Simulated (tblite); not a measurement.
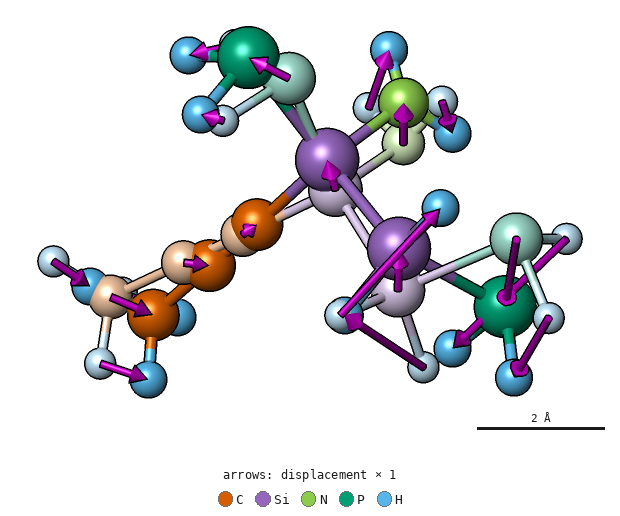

A relaxation of C3H11NP2Si2. The starting structure is drawn faded, the final one solid; purple arrows show the displacements, at their true length. The two geometries are superimposed by the best rigid fit.

Style: ball-and-stick. Shown at a tilt.

Level of theory: GFN2-xTB geometry optimisation, gas phase (tblite). 

Describe the change and its energy.

Answer. After 270 geometry steps the energy has fallen by 0.429 eV. An H atom moves most after the best rigid fit: 2.85 Å. Largest moves by element: H 2.85 Å, P 1.99 Å, N 0.88 Å, Si 0.78 Å, C 0.73 Å. Among the contacts that change: P–Si 2.209 → 2.260 Å, H–P 1.427 → 1.379 Å, C–C 1.478 → 1.445 Å, C–C 1.187 → 1.207 Å. Among the angles between lasting bonds that change: Si–N–H 108.6° → 121.6°, Si–N–H 108.9° → 119.6°, N–Si–Si 114.4° → 106.6°. Among other motions, groups turn about Si–Si by about 95°.

The GFN2-xTB geometry optimisation behind this (19 atoms in its input) took 5.4 s of wall time on one thread of Arm Neoverse N1, with a peak memory of 0.18 GiB. The host was shared, so the time is rough.
